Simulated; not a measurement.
## Run report: HgF₂, band-structure calculation

- system: HgF₂ (Fm-3m, 3 atoms in the cell)
- method: DFT PBE, scalar-relativistic, plane waves, PAW, no spin polarisation

The structure was made by a generator, so it may or may not be a known phase. Figures and captions count atoms from 1; the log counts them from 0 in places.

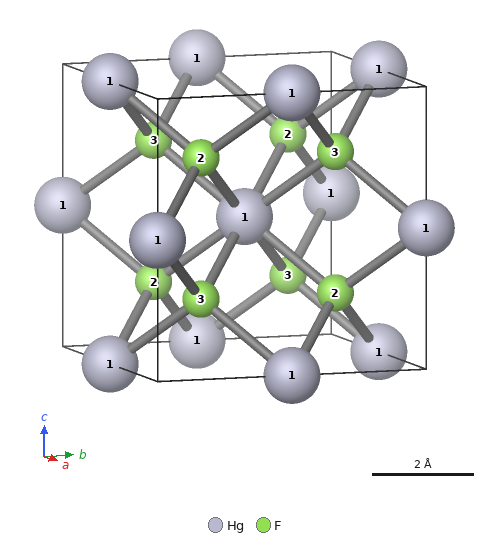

Fig. 1: The structure as given in the input (ball-and-stick view of the cell 4 times as large as that of the calculation, set on its symmetry axes, seen slightly off an axis; atoms are numbered from 1 in the order of the input). An atom can appear more than once, as a periodic image.

### Input
```yaml
crystal:
  lattice:
    - [0.0, 2.8222586303, 2.8222586303]
    - [2.8222586303, 0.0, 2.8222586303]
    - [2.8222586303, 2.8222586303, 0.0]
  atoms:
    - { symbol: Hg, position: [0.5, 0.5, 0.5] }
    - { symbol: F, position: [0.25, 0.25, 0.25] }
    - { symbol: F, position: [0.75, 0.75, 0.75] }
basis:
  ecutwfc: 420
kpoints:
  mp_grid: { grid: [8, 8, 8] }
  band_path:
    path:
      - [[0.0, 0.0, 0.0], [0.5, 0.0, 0.5], [0.625, 0.25, 0.625]]
      - [[0.375, 0.375, 0.75], [0.0, 0.0, 0.0], [0.5, 0.5, 0.5], [0.5, 0.25, 0.75], [0.5, 0.0, 0.5]]
    npoints: 14
hamiltonian:
  xc: pbe
scf:
  occupations: { method: gaussian, width: 0.02 }
  n_extra_bands: 7
output:
  forces: true
  stress: true
  eigenvalues: true
  populations: true
  dos: { projected: true, de: 0.02, nscf_kmesh: { grid: [12, 12, 12] } }
  bader: true
  write_density: true
  write_potential: true
  elf: true
  volumetric_format: npy
```

Launched with:
```bash
dft run input.yaml --threads 1 --pin off --max-ram 2560MiB --backend cpu --events-out ev --progress --plain --runs-dir out
```

### Log
```
scf.n_extra_bands = 7 over 17 filled bands (N_el = 34.0): the run solves 24 bands
Engine: dft, x86_64-unknown-linux-gnu
Pseudopotentials: kind: paw
Pseudopotential: Hg, paw, valence charge 20, recommended cutoff 420 eV (normal), Hg.paw
Pseudopotential: F, paw, valence charge 7, recommended cutoff 420 eV (normal), F.paw
Functional definition: PBE
  parameter kappa = 0.804
  parameter beta = 0.06672455060314922
  exchange = pbe_x(kappa = kappa, mu = beta*pi^2/3)
  correlation = pbe_c(beta = beta)
Crystal: 3 atoms, lattice volume = 44.959 Å³
Basis set: ecut = 420 eV, 893 PW (Γ), exchange–correlation on 54×54×54 points (8 copies of the dense FFT grid, shifted against one another)
Bands: 24, of which v1, the nominal top of the filled ones, is band 17 counted from 1 (16 counted from 0)
Symmetry: 48 space group operations
Space group: Fm-3m (ITA 225), of the structure as read, at distance tolerance 3.6e-5 Å
k-points: 29 of 512
Non-local potential: Hg, projectors of the file, l = 0: 3, l = 1: 2, l = 2: 2, l = 3: 1
Non-local potential: F, projectors of the file, l = 0: 2, l = 1: 2, l = 2: 1
PAW form: soft (Blöchl's): semilocal exchange-correlation on the pseudo side does not see the compensation charge
PAW one-centre angular grid: Hg, 590 points (default); XC on 64 Gauss nodes
PAW one-centre angular grid: F, 110 points (default); XC on 64 Gauss nodes
Initial density: superposition of atomic densities (neutral atoms: chi_scale 0, normalization atom), corrected by the library's trained network
Initial wavefunctions: pseudopotential atomic-orbital guess
Functional: x = pbe(κ = 0.804, μ = 0.2195149727645171), c = pbe(β = 0.06672455060314922)
SCF iter   1: F=—  HF=-15428.811398 eV  |F-HF|=—  |Δ(HF+E_count)|=         —  Δρ=5.94e-4  dr2=4.77e-5  ethr=1.77e-3  ⟨swp⟩=5.0  Hψ=3090  notcnv=0
preconditioner: auto → none  [insulator: Δε(μ)=0.930 eV  Ē_g=18.171 eV  σ=0.020 eV  W_gap=1.00  n_scr=14 (ndim 8)  ℏωp=28.2 eV  f_vac=0.139  D(μ)=0.00/eV (n_scr^D=0)  ε∞_Penn≈3.4]
SCF iter   2: F=—  HF=-15428.812979 eV  |F-HF|=—  |Δ(HF+E_count)|=   1.58e-3  Δρ=2.61e-4  dr2=3.68e-6  ethr=1.40e-7  ⟨swp⟩=3.0  Hψ=1778  notcnv=0  defer=50
SCF iter   3: F=—  HF=-15428.813083 eV  |F-HF|=—  |Δ(HF+E_count)|=   1.04e-4  Δρ=1.17e-4  dr2=9.77e-7  ethr=1.08e-8  ⟨swp⟩=2.0  Hψ=1004  notcnv=0  defer=50
SCF iter   4: F=—  HF=-15428.813107 eV  |F-HF|=—  |Δ(HF+E_count)|=   2.34e-5  Δρ=3.52e-5  dr2=4.34e-7  ethr=2.87e-9  ⟨swp⟩=2.0  Hψ=1004  notcnv=0  defer=50
iter 5 did not close the SCF: its close was put off for the readings that it lacked (scf_convergence_deferred on its scf_iter line)
SCF iter   5: F=-15428.813106 eV  HF=-15428.813106 eV  |F-HF|=1.27e-8  |Δ(HF+E_count)|=   1.10e-7  Δρ=5.02e-6  dr2=4.15e-9  ethr=1.28e-9  ⟨swp⟩=2.0  Hψ=759  notcnv=0  defer=50
SCF iter   6: F=-15428.813106 eV  HF=-15428.813106 eV  |F-HF|=2.46e-10  |Δ(HF+E_count)|=   1.46e-8  Δρ=6.45e-7  dr2=9.51e-11  ethr=1.22e-11  ⟨swp⟩=8.3  Hψ=3992  notcnv=0
SCF 1 converged in 6 iterations: F = -15428.813106 eV  dr2 = 9.51e-11
  greatest PAW one-centre occupation: 1.000 electrons in one spin orbital (limit 2), on the Hg atom at site 0 (counted from 0), in its partial waves of l = 0
NSCF: frozen V_eff on 86 k-points
NSCF: frozen V_eff on 72 k-points
SCF converged after 6 iterations
Free energy (F): -15428.813106 eV
Harris-Foulkes:  -15428.813106 eV  (|F-HF|=2.46e-10)
Internal energy: -15428.813106 eV  (E = F + TS)
E sigma→0 (E₀):  -15428.813106 eV
Fermi energy:    6.436723 eV
--- Per-component energies (eV) ---
  E_band       = -512.076785
  E_kinetic    = 1011.178435
  E_local      = -3928.182425  (includes V_loc(G=0)·N_el)
  E_nonlocal   = 224.379676
  E_hartree    = 1607.066482
  E_xc         = -376.434396
  E_vxc        = -462.070148  (∫ρ·V_xc dr)
  E_paw        = -10345.382268  (= ΣΔE_a)
  E_vpaw       = -571.519925  (= ΣTr[D̂ρ^β])
  E_aug_tail   = 0.004747  (compensation charges beyond the density's cutoff)
  E_ewald      = -3621.443357
  E_smearing   = -0.000000  (= −TS)
  E_closure    = -0.000000  (closes the sum)
  Σ components = -15428.813106   (vs F -15428.813106, Δ=0.00e0)
--- Forces (eV/Å), atoms counted from 1 ---
  atom   1  Hg     0.00000000    -0.00000000     0.00000000
  atom   2  F      0.00000000    -0.00000000     0.00000000
  atom   3  F      0.00000000    -0.00000000     0.00000000
  max |Σ_I F_I| component: 1.85e-17 eV/Å
--- Stress (GPa, compression-positive) ---
       -0.012820      -0.000000       0.000000
        0.000000      -0.012820       0.000000
       -0.000000      -0.000000      -0.012820
  P = ⅓ Tr σ = -0.0128 GPa (-0.128 kbar)
--- Band table (eV; the first three rows and the last of 29) ---
  k-point 0: bands = ["-105.1861", "-53.7182", "-53.7182", "-53.7182", "-14.7022", "-13.9170", "1.2103", "1.2103", "1.2103", "2.7930", "2.7930", "4.7788", "4.7788", "4.7788", "5.9698", "5.9698", "5.9698", "6.9032", "17.7168", "17.7168", "17.7168", "21.2780", "25.5635", "25.5635"]
  k-point 1: bands = ["-105.1861", "-53.7185", "-53.7183", "-53.7183", "-14.6648", "-13.9472", "1.2740", "1.2740", "1.3766", "2.7598", "2.7598", "4.2599", "4.7408", "4.7408", "5.7771", "5.9355", "5.9355", "7.5669", "16.8154", "17.9006", "17.9006", "22.4854", "24.9386", "24.9386"]
  k-point 2: bands = ["-105.1861", "-53.7190", "-53.7184", "-53.7184", "-14.5644", "-14.0291", "1.4255", "1.4255", "1.8430", "2.7231", "2.7231", "3.5027", "4.5694", "4.5694", "5.1883", "5.8921", "5.8921", "8.7893", "15.5504", "18.3630", "18.3630", "23.7672", "24.1387", "24.1387"]
  k-point 28: bands = ["-105.1861", "-53.7193", "-53.7193", "-53.7189", "-14.2655", "-14.2655", "1.7862", "1.8283", "2.3722", "2.4888", "2.4888", "3.1223", "3.9748", "4.6324", "4.6324", "5.0813", "5.9254", "11.0216", "16.4433", "16.4433", "16.8448", "21.0380", "24.1944", "25.6988"]
--- Löwdin populations: 3 sites ---
  site symbol       q [e]
     0     Hg     18.5739
     1      F      7.6453
     2      F      7.6453
  spilling = 0.003983 (of n_electrons = 34.000000)
--- Bader charges: 3 sites ---
  site symbol  charge [e]  shift [e]
     0     Hg      1.3019     0.0008
     1      F     -0.6509     0.0004
     2      F     -0.6509     0.0004
  estimated error of the sums over rays = 1.3e-4 e
```

### File bader_charges.tsv
```
# site	symbol	x_ang	y_ang	z_ang	partial_charge_e	electrons	volume_ang3	relative_density_drop	shared_charge_e	partial_wave_shift_e
# quadrature_error_electrons = 1.3e-4
0	Hg	2.8223	2.8223	2.8223	1.30186	78.69814	18.31	-	1.30186	0.00080
1	F	1.4111	1.4111	1.4111	-0.65093	9.65093	13.15	-	-0.65093	0.00040
2	F	4.2334	4.2334	4.2334	-0.65093	9.65093	13.15	-	-0.65093	0.00040
```

### File populations.tsv
```
# site	symbol	l	j	q
# orbitals = lowdin
# n_electrons = 34.000000
# spilling = 0.003983
0	Hg	0_5S	-	1.998616
0	Hg	0_6S	-	0.587431
0	Hg	1_5P	-	5.999527
0	Hg	2_5D	-	9.988363
1	F	0_2S	-	1.973680
1	F	1_2P	-	5.671647
2	F	0_2S	-	1.973680
2	F	1_2P	-	5.671647
```

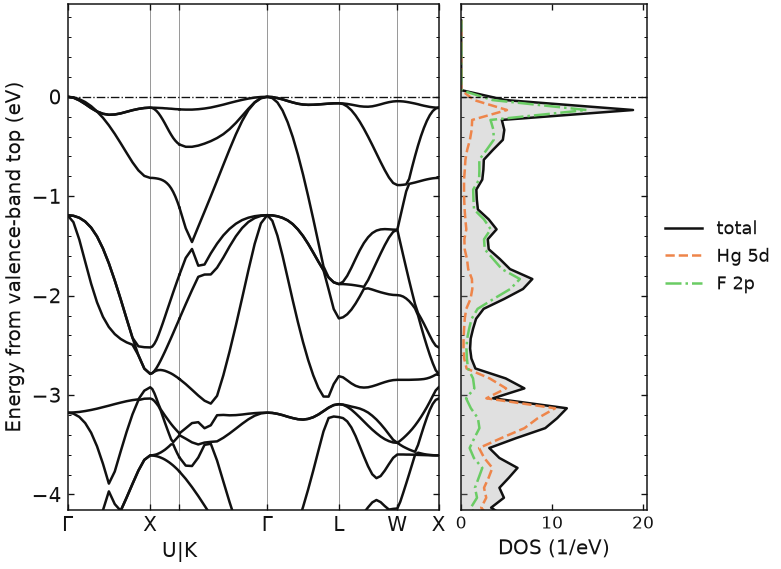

Fig. 2: Band structure along Γ–X–U|K–Γ–L–W–X and density of states (projected on Löwdin-orthogonalised atomic shells), with energies from the valence-band top. There is a gap of 0.93 eV on this path, direct, at Γ.

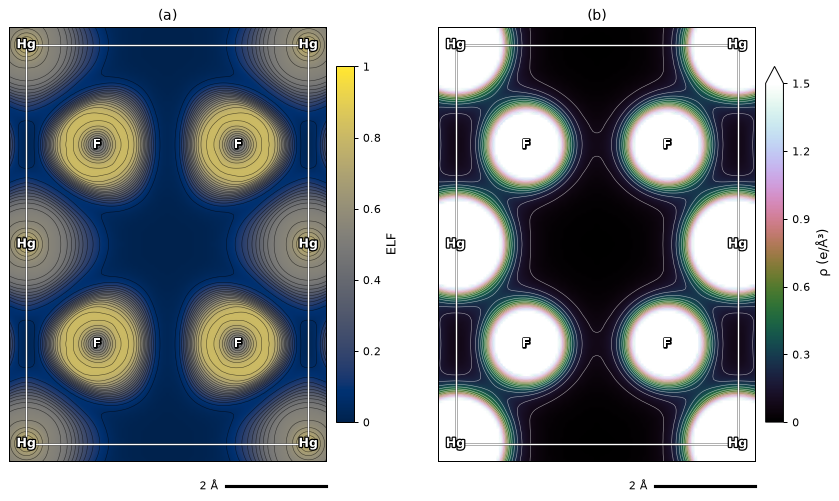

Fig. 3: (a) electron localisation function; (b) valence charge density (pseudo) on the (101) plane of the conventional cell. The section cuts through Hg and F sites. Away from the nuclei the density in this plane falls to 0.005 e/Å³ at its lowest. The strong features right at Hg lie inside the PAW spheres (semicore, d or f shells) and say nothing about bonding. The fields are those of the smooth PAW valence density.

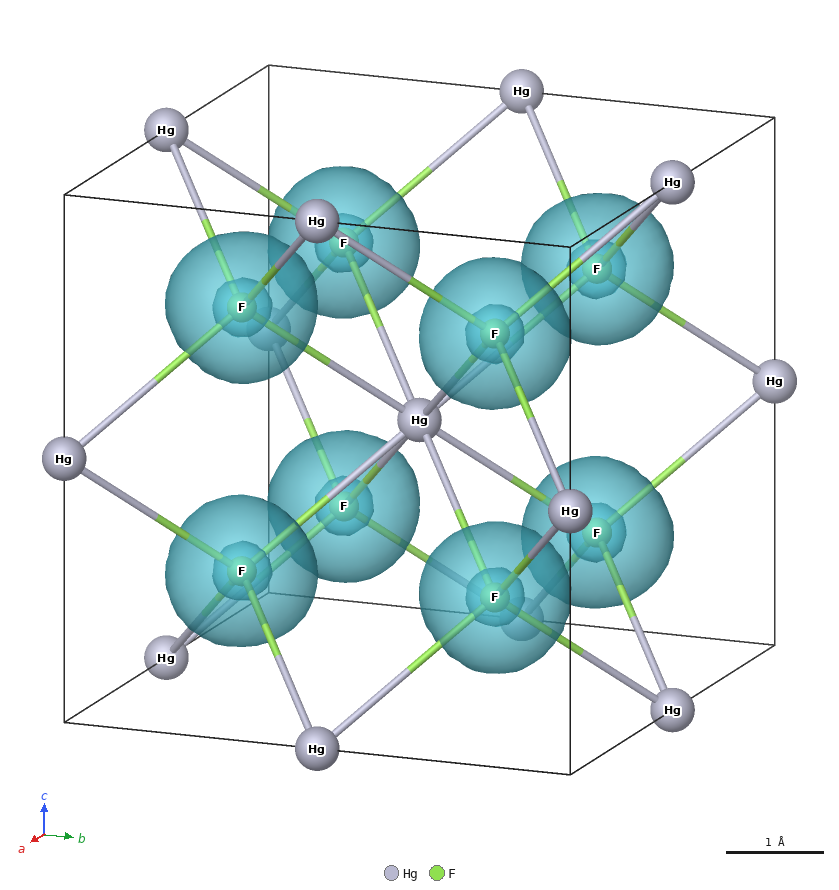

Fig. 4: Isosurface of the electron localisation function at 0.7 (cyan), seen slightly off an axis. Core shells and regions of very low density are left out. Sticks mark near contacts. The outline is the cell set on symmetry axes.

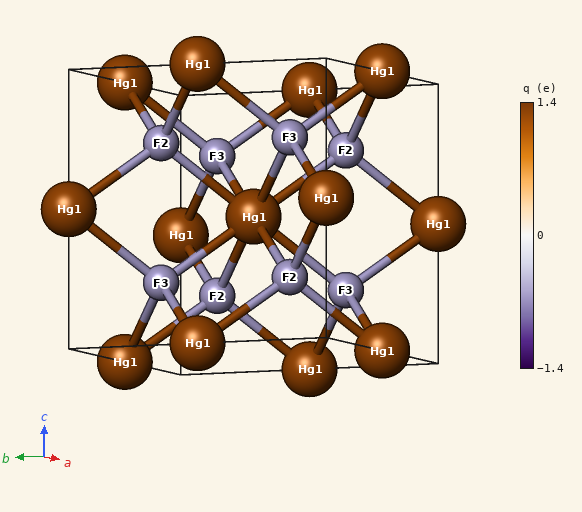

Fig. 5: Bader charges, as the colour of each atom (ball-and-stick view of the cell 4 times as large as that of the calculation, set on its symmetry axes, seen at an oblique angle; atoms are numbered from 1 in the order of the input). By element: Hg +1.30 and F −0.65 e.

### Summary

| quantity | value |
| --- | --- |
| outcome | converged |
| space group (tolerance 0.01 Å) | Fm-3m (225) |
| electrons treated | 34 |
| free energy | −15428.8131 eV |
| Fermi energy | 6.437 eV |
| gap on the k-point mesh | 0.93 eV |
| gap on the band path | 0.93 eV |
| pressure | −0.01 GPa |
| largest force (length of the vector) | under 0.001 eV/Å |
| hardware | 1 thread of Intel Xeon @ 2.70GHz, 189 GiB of memory available, shared host |
| wall time | 25 s |
| peak memory | 0.34 GiB |

Spin–orbit coupling is left out, which matters for Hg.
